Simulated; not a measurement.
# Calculations on CH2NOS

**1. Relaxation**

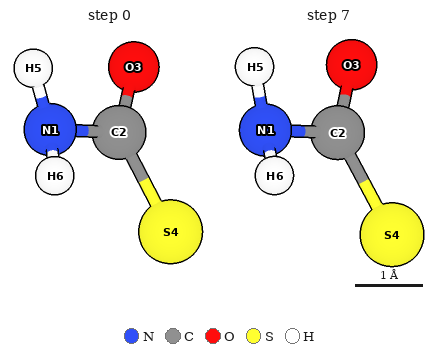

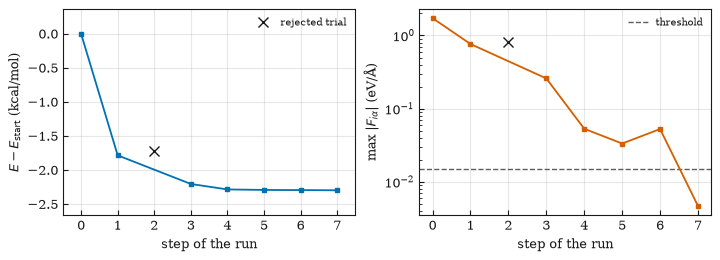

First and last geometry of a relaxation of CH2NOS (charge −1), with the history of the run. The picture is a ball-and-stick view, seen from a free direction.

The run was meant to prepare an end point of a later path (inversion) calculation, from a guessed geometry; whether the relaxed structure still is that end point isn't judged here.

All numbers below come from an electronic-structure code, RKS PBE-D4/def2-SVP. Set-up: no spin polarisation; force threshold 0.015 eV/Å; at most 40 steps.

**Did the run converge, and what did it change?**

It converged. The atom that moves furthest after the best rigid fit is N1 (0.060 Å). By element the largest moves are N 0.060 Å, S 0.058 Å, H 0.041 Å, O 0.039 Å, C 0.010 Å. Near-neighbour distances that change, for instance: C2–S4 1.693 → 1.749 Å, N1–C2 1.407 → 1.435 Å, C2–O3 1.225 → 1.243 Å, N1–H5 1.012 → 1.029 Å. Bond angles that change, for instance: C2–N1–H5 115.2° → 111.2°, C2–N1–H6 114.3° → 110.9°. Over 6 accepted moves (7 points after the start) the energy falls by 2.30 kcal/mol. Largest force component: 1.7 eV/Å at the start, 0.0047 eV/Å at the end. The line search rejected the trial step at point 2 of the run, counted from 0. Cost: 14 s on 1 thread of Arm Neoverse V2 (shared host), peak memory 0.15 GiB.

Limits of the set-up: the basis has no diffuse functions, which an anion needs.

**2. Relaxation**

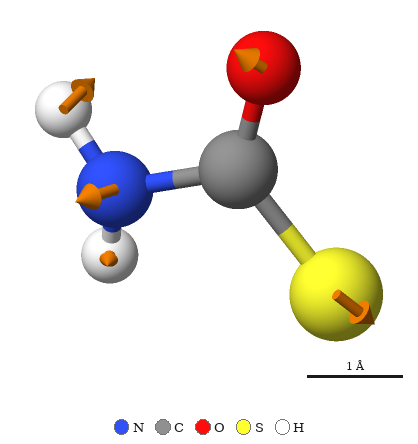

A relaxation of CH₂NOS (charge −1). The starting structure is drawn; orange arrows show the displacements, 10 times their true length. The two geometries are superimposed by the best rigid fit.

Style: ball-and-stick. Shown at a tilt.

The run was meant to prepare an end point of a later path (inversion) calculation, from a guessed geometry; whether the relaxed structure still is that end point isn't judged here.

These are results of an electronic-structure code, RKS PBE-D4/def2-SVP, not measurements. Set-up: no spin polarisation; force threshold 0.015 eV/Å; at most 40 steps.

What did the optimiser do to the structure, and how much energy did it gain?

The energy falls by 2.43 kcal/mol in 8 geometry steps. Largest force component: 1.7 eV/Å at the start, 0.0044 eV/Å at the end. The largest moves after the best rigid fit, 0.061 Å, are those of S and H atoms. By element the largest moves are H 0.061 Å, S 0.060 Å, N 0.059 Å, O 0.043 Å, C 0.006 Å. Near-neighbour distances that change, for instance: C–S 1.693 → 1.749 Å, C–N 1.407 → 1.435 Å, C–O 1.225 → 1.243 Å, H–N 1.012 → 1.029 Å. Bond angles that change, for instance: C–N–H 115.2° → 111.2°, C–N–H 114.3° → 110.9°.

Limits of the set-up: the basis has no diffuse functions, which an anion needs.

**3. Path**

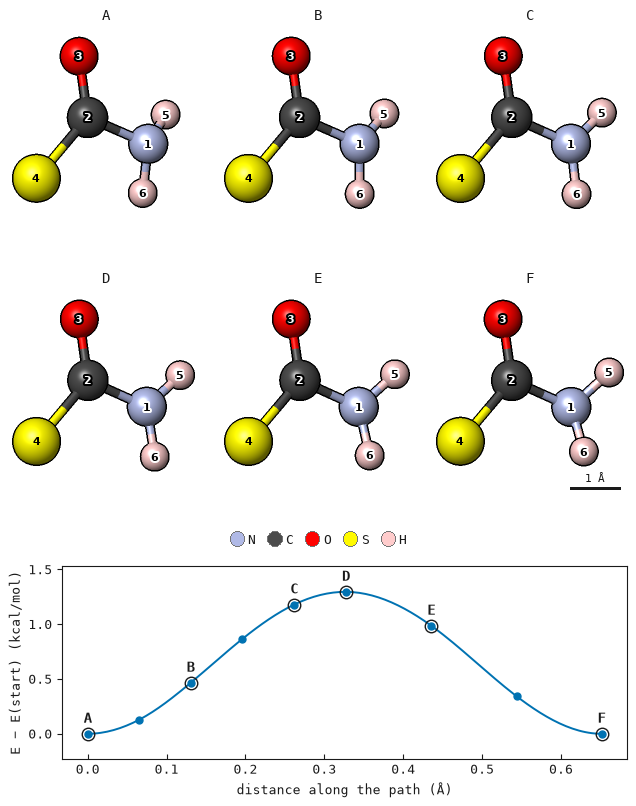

A search for the minimum-energy path of CH₂NOS (charge −1) by the nudged elastic band. Images are numbered from 0 (start) to 8 (end). Frames A to F are images 0, 2, 4, 5, 6, 8. Style: ball-and-stick. Shown at a tilt.

Level of theory: RKS PBE-D4/def2-SVP. Set-up: 7 movable images; climbing image; force threshold 0.05 eV/Å; iteration limit 60; starting path through a guess of the saddle point.

Q: Read off the barrier and say what moves.

A: The motion is an umbrella inversion at N1. No bond forms or breaks between the ends. Among the angles between lasting bonds that change up to the highest image: H5–N1–H6 113.8° → 122.2°, C2–N1–H5 111.2° → 119.1°. The two ends have the same energy, and the highest point, image 5, lies 1.30 kcal/mol above the start. The band is converged. At the top, the vibrational analysis gives one imaginary mode (441i cm⁻¹), as a transition state must have.

Limits of the set-up: the basis has no diffuse functions, which an anion needs.

Cost: 2 min on 1 thread of Arm Neoverse V2, on a shared host, peak memory 0.13 GiB.
